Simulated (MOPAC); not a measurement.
C4H6S: frequency calculation (part 1 of 3)

C4H6S, computed with MNDOD, closed shell (MOPAC 23.2.5).

The geometry was optimised with MNDOD.

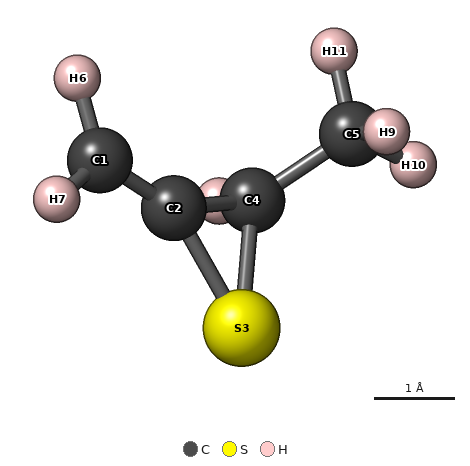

The structure (ball-and-stick view, seen at a tilt; atoms are numbered from 1 in the order of the input). Bond lengths as drawn: C–C 1.33 to 1.52 Å, C–H 1.09 to 1.11 Å and C–S 1.76 to 1.84 Å.

**Input (c4h6s.mop)**
```
mndod thermo(200,600,200) force aux(precision=9) threads=1
C4H6S, MNDOD

C     -0.600241 +1     1.473208 +1     1.339509 +1
C      0.128399 +1     0.447801 +1     0.921135 +1
S      1.696454 +1    -0.331727 +1     1.051627 +1
C      0.199485 +1    -0.793161 +1     0.080118 +1
C      0.204825 +1    -0.761080 +1    -1.436566 +1
H     -1.626106 +1     1.635316 +1     1.009267 +1
H     -0.231143 +1     2.223576 +1     2.037796 +1
H     -0.341023 +1    -1.677895 +1     0.469520 +1
H      0.734352 +1     0.119787 +1    -1.852551 +1
H      0.689659 +1    -1.672486 +1    -1.844153 +1
H     -0.838682 +1    -0.734983 +1    -1.815408 +1
```

Hardware: 1 thread of Arm Neoverse N1, 16 GiB of memory available, shared host.

Command:
```bash
mopac c4h6s.mop
```

**Log**
```
MOPAC v23.2.5
MNDOD CALCULATION RESULTS

 *  MNDOD      - The MNDOD Hamiltonian to be used
 *  FORCE      - FORCE CALCULATION SPECIFIED
 *  THREADS=1  - MULTI-THREADING NOT USED
 *  AUX        - OUTPUT AUXILIARY INFORMATION
 *  THERMO     - THERMODYNAMIC QUANTITIES TO BE CALCULATED
mndod thermo(200,600,200) force aux(precision=9) threads=1
 C4H6S, MNDOD

   ATOM   CHEMICAL          X               Y               Z
  NUMBER   SYMBOL      (ANGSTROMS)     (ANGSTROMS)     (ANGSTROMS)

     1       C         -0.60024100  *   1.47320800  *   1.33950900  *
     2       C          0.12839900  *   0.44780100  *   0.92113500  *
     3       S          1.69645400  *  -0.33172700  *   1.05162700  *
     4       C          0.19948500  *  -0.79316100  *   0.08011800  *
     5       C          0.20482500  *  -0.76108000  *  -1.43656600  *
     6       H         -1.62610600  *   1.63531600  *   1.00926700  *
     7       H         -0.23114300  *   2.22357600  *   2.03779600  *
     8       H         -0.34102300  *  -1.67789500  *   0.46952000  *
     9       H          0.73435200  *   0.11978700  *  -1.85255100  *
    10       H          0.68965900  *  -1.67248600  *  -1.84415300  *
    11       H         -0.83868200  *  -0.73498300  *  -1.81540800  *

          CARTESIAN COORDINATES

    NO.       ATOM           X           Y           Z

     1         C         -0.6002      1.4732      1.3395
     2         C          0.1284      0.4478      0.9211
     3         S          1.6965     -0.3317      1.0516
     4         C          0.1995     -0.7932      0.0801
     5         C          0.2048     -0.7611     -1.4366
     6         H         -1.6261      1.6353      1.0093
     7         H         -0.2311      2.2236      2.0378
     8         H         -0.3410     -1.6779      0.4695
     9         H          0.7344      0.1198     -1.8526
    10         H          0.6897     -1.6725     -1.8442
    11         H         -0.8387     -0.7350     -1.8154

           Empirical Formula: C4 H6 S  =    11 atoms

      MOLECULAR POINT GROUP   :   C1

      RHF CALCULATION, NO. OF DOUBLY OCCUPIED LEVELS = 14

          HEAT OF FORMATION =      47.506653 KCALS/MOLE

          CARTESIAN COORDINATE DERIVATIVES

   NUMBER  ATOM         X            Y            Z

     1       C      0.028615    -0.009661    -0.018384
     2       C      0.005679    -0.034813    -0.002286
     3       S     -0.000003    -0.036888     0.008853
     4       C     -0.028440     0.044806     0.018872
     5       C      0.003573     0.011070    -0.002146
     6       H      0.011326    -0.000817     0.013152
     7       H     -0.020940     0.032490     0.001865
     8       H     -0.001992    -0.007593    -0.020308
     9       H     -0.009526    -0.015766    -0.014068
    10       H     -0.010377    -0.000116     0.004008
    11       H      0.022084     0.017289     0.010442

 DIPOLE           X         Y         Z       TOTAL
 POINT-CHG.     0.033    -0.296    -0.155     0.335
 HYBRID        -0.604    -0.846     0.087     1.043
 SUM           -0.571    -1.141    -0.067     1.278

          GRADIENT NORM =   0.10527

          MOLECULAR WEIGHT =   86.15

          ROTATIONAL CONSTANTS IN CM(-1)

          A =    0.17044409   B =    0.13194036   C =    0.08081710

           PRINCIPAL MOMENTS OF INERTIA IN UNITS OF 10**(-40)*GRAM-CM**2

          A =      164.2415   B =      212.1716   C =      346.3870

          ORIENTATION OF MOLECULE IN FORCE CALCULATION

    NO.       ATOM         X         Y         Z

     1          C      -2.1246    0.0413    0.1987
     2          C      -0.7989    0.0413    0.1987
     3          S       0.6247    1.0693    0.1987
     4          C       0.4654   -0.7670    0.2169
     5          C       0.9222   -1.6083   -0.9599
     6          H      -2.7096   -0.8782    0.2036
     7          H      -2.7225    0.9520    0.1934
     8          H       0.7298   -1.2373    1.1842
     9          H       0.6632   -1.1626   -1.9416
    10          H       2.0223   -1.7529   -0.9322
    11          H       0.4480   -2.6113   -0.9112

    FIRST DERIVATIVES WILL BE USED IN THE CALCULATION OF SECOND DERIVATIVES

          ESTIMATED TIME TO COMPLETE CALCULATION =        1.03 SECONDS

    FOR POINT-GROUP C1   THERE ARE   1 UNIQUE SYMMETRY FUNCTIONS.

 STEP:   1 TIME =     0.01 SECS, INTEGRAL =      0.01 TIME LEFT: 172799.98
 STEP:   2 TIME =     0.02 SECS, INTEGRAL =      0.02 TIME LEFT: 172799.96
 STEP:   3 TIME =     0.01 SECS, INTEGRAL =      0.03 TIME LEFT: 172799.95
 STEP:   4 TIME =     0.01 SECS, INTEGRAL =      0.04 TIME LEFT: 172799.95
 STEP:   5 TIME =     0.01 SECS, INTEGRAL =      0.05 TIME LEFT: 172799.94
 STEP:   6 TIME =     0.01 SECS, INTEGRAL =      0.05 TIME LEFT: 172799.93
 STEP:   7 TIME =     0.01 SECS, INTEGRAL =      0.06 TIME LEFT: 172799.92
 STEP:   8 TIME =     0.01 SECS, INTEGRAL =      0.07 TIME LEFT: 172799.91
 STEP:   9 TIME =     0.01 SECS, INTEGRAL =      0.08 TIME LEFT: 172799.91
 STEP:  10 TIME =     0.01 SECS, INTEGRAL =      0.09 TIME LEFT: 172799.90
 STEP:  11 TIME =     0.01 SECS, INTEGRAL =      0.09 TIME LEFT: 172799.89
 STEP:  12 TIME =     0.01 SECS, INTEGRAL =      0.10 TIME LEFT: 172799.88
 STEP:  13 TIME =     0.01 SECS, INTEGRAL =      0.11 TIME LEFT: 172799.88
 STEP:  14 TIME =     0.01 SECS, INTEGRAL =      0.12 TIME LEFT: 172799.87
 STEP:  15 TIME =     0.01 SECS, INTEGRAL =      0.12 TIME LEFT: 172799.86
 STEP:  16 TIME =     0.01 SECS, INTEGRAL =      0.13 TIME LEFT: 172799.85
 STEP:  17 TIME =     0.01 SECS, INTEGRAL =      0.14 TIME LEFT: 172799.84
 STEP:  18 TIME =     0.01 SECS, INTEGRAL =      0.15 TIME LEFT: 172799.84
 STEP:  19 TIME =     0.01 SECS, INTEGRAL =      0.16 TIME LEFT: 172799.83
 STEP:  20 TIME =     0.01 SECS, INTEGRAL =      0.16 TIME LEFT: 172799.82
 STEP:  21 TIME =     0.01 SECS, INTEGRAL =      0.17 TIME LEFT: 172799.81
 STEP:  22 TIME =     0.01 SECS, INTEGRAL =      0.18 TIME LEFT: 172799.80
 STEP:  23 TIME =     0.01 SECS, INTEGRAL =      0.19 TIME LEFT: 172799.80
 STEP:  24 TIME =     0.01 SECS, INTEGRAL =      0.20 TIME LEFT: 172799.79
 STEP:  25 TIME =     0.01 SECS, INTEGRAL =      0.20 TIME LEFT: 172799.78
 STEP:  26 TIME =     0.01 SECS, INTEGRAL =      0.21 TIME LEFT: 172799.77
 STEP:  27 TIME =     0.01 SECS, INTEGRAL =      0.22 TIME LEFT: 172799.77
 STEP:  28 TIME =     0.01 SECS, INTEGRAL =      0.23 TIME LEFT: 172799.76
 STEP:  29 TIME =     0.01 SECS, INTEGRAL =      0.23 TIME LEFT: 172799.75
 STEP:  30 TIME =     0.01 SECS, INTEGRAL =      0.24 TIME LEFT: 172799.74
 STEP:  31 TIME =     0.01 SECS, INTEGRAL =      0.25 TIME LEFT: 172799.73
 STEP:  32 TIME =     0.01 SECS, INTEGRAL =      0.26 TIME LEFT: 172799.73
 STEP:  33 TIME =     0.01 SECS, INTEGRAL =      0.27 TIME LEFT: 172799.72

(To convert to Hartree/Bohr^2, multiply by (10^(-21) x N x a0^2)/(4.184 x 627.51) =  0.0642)

           FORCE MATRIX IN MILLIDYNES/ANGSTROM

                  C  1       C  2       S  3       C  4       C  5       H  6
 ------------------------------------------------------------------------------
     C    1  18.177606
     C    2  10.162523  19.029138
     S    3   0.717074   4.710237   7.499119
     C    4   0.554052   5.320841   3.572058  14.734572
     C    5   0.027754   0.579854   0.526687   4.622191  15.684816
     H    6   5.749710   0.741905   0.118100   0.090370   0.010570   6.494021
     H    7   5.771670   0.721129   0.061804   0.153732   0.018494   0.571785
     H    8   0.020617   0.575761   0.539725   5.311653   0.594265   0.010803
     H    9   0.003490   0.019091   0.038821   0.593636   5.284149   0.000470
     H   10   0.006701   0.054582   0.023346   0.624154   5.246481   0.001881
     H   11   0.002610   0.013975   0.057698   0.620043   5.221874   0.000777

                  H  7       H  8       H  9       H 10       H 11
 ------------------------------------------------------------------
     H    7   6.507418
     H    8   0.019441   6.124450
     H    9   0.000842   0.053560   6.131960
     H   10   0.003501   0.012854   0.584593   6.109017
     H   11   0.001048   0.013500   0.585864   0.586895   6.090499

          HEAT OF FORMATION =      47.506653 KCALS/MOLE

          ZERO POINT ENERGY      57.878 KCAL/MOL

           NORMAL COORDINATE ANALYSIS (Total motion = 1 Angstrom)

   Root No.       1         2         3         4         5         6         7         8

                 1 A       2 A       3 A       4 A       5 A       6 A       7 A       8 A

                 127.6     212.5     331.3     352.3     518.3     607.3     672.5     786.8

           1    0.0013   -0.0219   -0.0003   -0.0228   -0.0235    0.0092   -0.0731    0.0376
           2   -0.0115    0.0565    0.0178   -0.0573   -0.0026   -0.0022   -0.0025    0.0459
           3    0.0126    0.0525   -0.0324    0.0158   -0.0229    0.0043    0.0001    0.0002
           4    0.0013   -0.0213   -0.0005   -0.0221   -0.0203    0.0069   -0.0597    0.0269
           5   -0.0019   -0.0084   -0.0324    0.0615    0.0336   -0.0204   -0.0227    0.1262
           6    0.0012   -0.0257    0.0680   -0.0316    0.1241   -0.0401   -0.0122   -0.0041
           7   -0.0037   -0.0109   -0.0008    0.0445    0.0108   -0.0015    0.0241   -0.0582
           8    0.0048   -0.0223   -0.0281   -0.0170   -0.0017   -0.0044   -0.0427   -0.0596
           9   -0.0066   -0.0115   -0.0328   -0.0105   -0.0126   -0.0089    0.0068   -0.0005
          10    0.0053   -0.0269    0.0079   -0.0575   -0.0259    0.0129    0.0737    0.0667
          11    0.0042   -0.0192   -0.0200    0.0053    0.0082    0.0015    0.1042    0.0081
          12   -0.0008   -0.0154    0.0717    0.0186   -0.0450    0.0304   -0.0257    0.0140
          13    0.0014    0.0803   -0.0072   -0.0049    0.0284   -0.0161    0.0054    0.0183
          14   -0.0007    0.0123    0.0764    0.0452   -0.0224    0.0224    0.0249   -0.0032
          15    0.0013    0.0036   -0.0042    0.0148   -0.0072    0.0197    0.0128   -0.0056
          16    0.0084   -0.0731   -0.0451    0.0890    0.0165   -0.0162   -0.1208    0.2382
          17   -0.0160    0.0898    0.0472   -0.1306   -0.0306    0.0130    0.0285   -0.0877
          18    0.0195    0.0731    0.0029    0.0557   -0.2786   -0.3039    0.0308   -0.0098
          19   -0.0057    0.0285    0.0439   -0.1332   -0.0646    0.0351   -0.0416   -0.1469
          20   -0.0161    0.0905    0.0469   -0.1323   -0.0299    0.0176    0.0209   -0.0830
          21    0.0154    0.0944   -0.1473    0.0134    0.1109    0.3503   -0.0177    0.0147
          22    0.0065   -0.0692    0.0543   -0.1335    0.0256   -0.0256    0.1291    0.0261
          23    0.0064   -0.0291   -0.0221   -0.0240    0.0085    0.0079    0.1183   -0.0120
          24    0.0000   -0.0076    0.0526    0.0242   -0.0534    0.0426   -0.0260    0.0116
          25    0.2640    0.1243   -0.0269    0.0070    0.0813   -0.0477   -0.0121   -0.0290
          26    0.1402    0.0116    0.1674    0.0626   -0.0680    0.0522   -0.0524    0.0122
          27   -0.0040   -0.0082    0.0407    0.0188   -0.0399    0.0398   -0.0167    0.0126
          28   -0.0356    0.0864   -0.0046    0.0006    0.0322   -0.0183   -0.0061    0.0110
          29   -0.2503    0.0671    0.0883    0.0867    0.0074    0.0047   -0.0608   -0.0621
          30    0.1694    0.0767   -0.0375    0.0424    0.0722   -0.0272   -0.0296   -0.0893
          31   -0.2327    0.1284    0.0050    0.0328    0.0559   -0.0331   -0.0758   -0.0309
          32    0.1021   -0.0120    0.0674    0.0260   -0.0342    0.0295    0.0670    0.0205
          33   -0.1603   -0.0405   -0.0961   -0.0286    0.0051    0.0102    0.1422    0.0212

   Root No.       9        10        11        12        13        14        15        16

                 9 A      10 A      11 A      12 A      13 A      14 A      15 A      16 A

                 946.6    1017.5    1088.2    1097.3    1141.1    1145.9    1265.1    1401.1

           1    0.0610    0.0005    0.0086    0.0003   -0.0216    0.0090    0.0225    0.0152
           2   -0.0137    0.0133   -0.0483   -0.0141   -0.0261   -0.0151    0.0042    0.0013
           3   -0.0006   -0.0041    0.0098   -0.0951    0.0044    0.0024   -0.0013    0.0007
           4    0.0281    0.0003    0.0028    0.0003   -0.0021    0.0034   -0.0038   -0.0204
           5   -0.0108   -0.0020    0.0508    0.0156    0.0457    0.0210   -0.0196   -0.0131
           6    0.0058   -0.0187    0.0014    0.0285   -0.0138   -0.0055    0.0090   -0.0064
           7   -0.0138    0.0009   -0.0058   -0.0012   -0.0000    0.0001   -0.0007   -0.0003
           8   -0.0230   -0.0051   -0.0094   -0.0010    0.0048   -0.0022   -0.0079   -0.0045
           9   -0.0003    0.0050    0.0011    0.0000   -0.0009    0.0019    0.0026   -0.0009
          10   -0.0288   -0.0090    0.0070    0.0005    0.0192   -0.0600   -0.0254   -0.0493
          11    0.0310   -0.0055    0.0214    0.0010   -0.0250   -0.0371    0.0335    0.0738
          12   -0.0423   -0.0030   -0.0139    0.0003    0.0617   -0.0116    0.0376    0.0466
          13   -0.0351   -0.0313   -0.0031    0.0037   -0.0078    0.0386    0.0102    0.0145
          14    0.0507   -0.0117   -0.0256   -0.0028    0.0060    0.0243   -0.0157   -0.0247
          15    0.0215    0.0069    0.0128    0.0006   -0.0500    0.0095   -0.0594   -0.0131
          16    0.0215    0.0542   -0.1727   -0.0510   -0.1333   -0.0347    0.0677    0.1545
          17    0.0159   -0.0243    0.0815    0.0253    0.0527    0.0174   -0.0256   -0.0843
          18    0.0112    0.0144   -0.0371    0.3998   -0.0277   -0.0092    0.0056   -0.0068
          19    0.1341   -0.0500    0.1948    0.0513    0.0607    0.0682    0.0344    0.1425
          20    0.0362   -0.0232    0.0874    0.0262    0.0369    0.0271    0.0089    0.0793
          21   -0.0182    0.0382   -0.0486    0.3979    0.0077   -0.0083    0.0067    0.0084
          22   -0.0416    0.3006   -0.0455   -0.0137    0.1072    0.2202   -0.1889    0.1198
          23   -0.0171    0.1783    0.0626   -0.0135   -0.0838    0.1476    0.3729   -0.1763
          24   -0.0548    0.0018    0.0217   -0.0028    0.0000    0.0012    0.2485   -0.1242
          25    0.0710    0.0479   -0.0344   -0.0069    0.1077   -0.0559    0.0549    0.0155
          26   -0.1141    0.0408    0.1112    0.0092   -0.1842    0.0027   -0.1014   -0.0160
          27   -0.0750    0.0092    0.0763    0.0082   -0.1545    0.0230   -0.1076   -0.0102
          28   -0.0287   -0.0079    0.0057    0.0026   -0.0045    0.0129    0.0062    0.0079
          29    0.0860    0.1323    0.0302   -0.0097    0.0186   -0.1309   -0.0224   -0.0668
          30    0.1915    0.1378   -0.0268   -0.0160    0.0990   -0.1504   -0.0416   -0.0943
          31   -0.0171    0.0989    0.0538   -0.0005    0.0102   -0.1061    0.0065    0.0459
          32    0.0437   -0.0716   -0.0522   -0.0010    0.0001    0.0888   -0.0099   -0.0391
          33    0.1417   -0.1356   -0.1400   -0.0054    0.0745    0.1445   -0.0249   -0.0760

   Root No.      17        18        19        20        21        22        23        24

                17 A      18 A      19 A      20 A      21 A      22 A      23 A      24 A

                1436.4    1438.1    1477.5    1492.2    1956.3    3260.0    3265.2    3293.2
```

Time and hardware: the MOPAC run behind this (11 atoms in its input) took 0.36 s of wall time on one thread of Arm Neoverse N1. The machine was shared with other jobs.
